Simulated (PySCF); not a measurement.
## Electronic structure of C$_{5}$H$_{7}$OP (SMILES CPc1ccco1) in real space

Input file:

```
{"job": {"kind": "uv", "xc": "CAM-B3LYP", "basis": "def2-SVPD", "nstates": 8, "ntriplets": 3}, "charge": 0, "multiplicity": 1}
C     -2.419372    -0.347492    -0.172027
P     -1.380685     0.767240     0.888608
C      0.229241     0.407458     0.144099
C      1.353062    -0.235752     0.585510
C      2.312720    -0.096010    -0.443069
C      1.709042     0.628856    -1.423470
O      0.453436     0.945172    -1.074832
H     -2.486538     0.086497    -1.168719
H     -3.419254    -0.401899     0.253706
H     -1.989370    -1.345000    -0.238055
H     -1.196911    -0.145678     1.931763
H      1.470326    -0.745612     1.520424
H      3.310940    -0.483087    -0.449393
H      2.052684     0.964833    -2.381691
```

Launched as:

```sh
OMP_NUM_THREADS=1 python probes_run.py task.json out
```

Geometry: GFN2-xTB.

Method: PySCF, CAM-B3LYP/def2-SVPD, SCF density, gas phase.

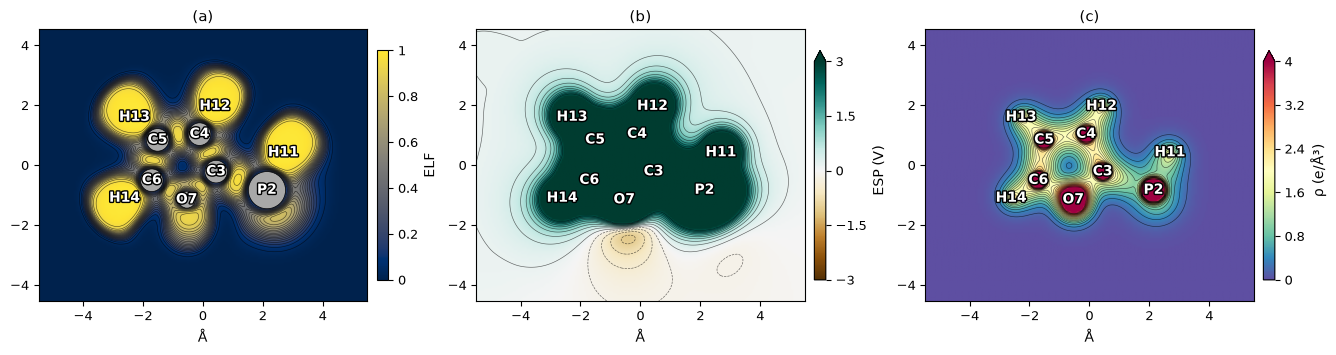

Figure 1. (a) ELF; (b) molecular electrostatic potential; (c) total electron density on the plane of atoms C4, C3 and O7. Grey discs cover the atomic cores in the ELF map.

What do the fields say about this system?

Answer.
- Atoms in the plane: P, C, O and H.
- C–O (1.34 Å): ρ at the midpoint is about 2.4 e/Å³; the ELF peaks at about 0.90 between the atoms, as expected for a polar covalent bond.
- C–C (1.36 Å): the density is about 2.2 e/Å³ at the midpoint; the ELF peaks at about 0.95 between the atoms (a covalent bond).
- C–P (1.81 Å): ρ is about 1.2 e/Å³ halfway; the ELF peaks at about 0.95 between the atoms (a covalent bond).
- C–H (1.07 Å): ρ is about 2 e/Å³ halfway; the ELF climbs to about 1 towards the hydrogen, as it does in any bond to H (a covalent bond by its length).
- C–C (1.41 Å): ρ at the midpoint is about 2 e/Å³; the ELF peaks at about 0.95 between the atoms; a covalent bond.
- The ELF also peaks beside O7, away from the bonds: lone-pair regions.
- In this plane, outside the dense part of the molecule, the potential is most negative (−1.1 V) near O7.

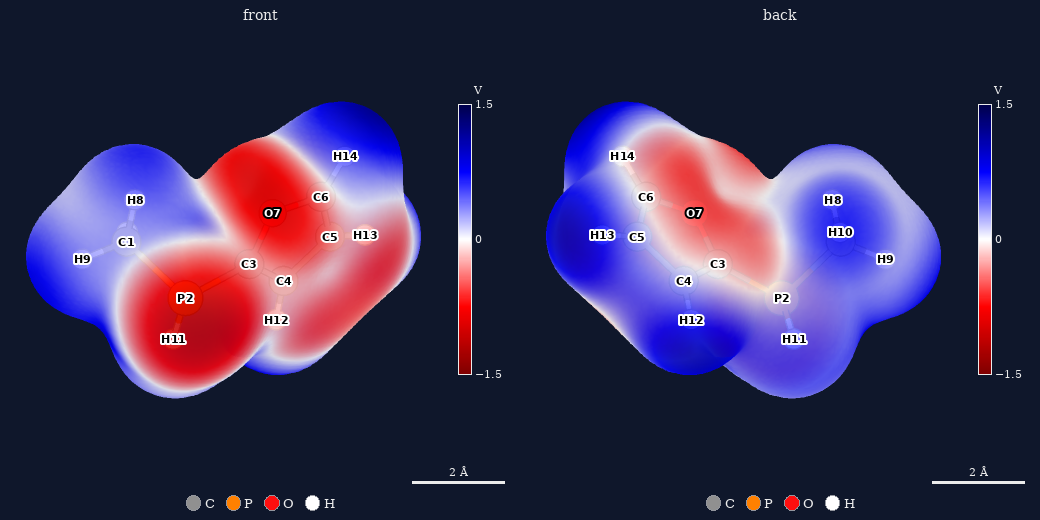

Figure 2. The molecular electrostatic potential painted on the density surface at 0.002 e/bohr³, seen from the front and from behind; red is negative and blue positive.

Where is the surface potential most negative and most positive?

Answer. The most negative region (about −1.1 V) lies over P2, the most positive (about +1.1 V) over H14.

Timing: the TDDFT CAM-B3LYP/def2-SVPD run behind this (14 atoms in its input) needed 43 s on one thread of Arm Neoverse V2, with a peak memory of 0.92 GiB. The host was shared with other jobs, which can slow a run.
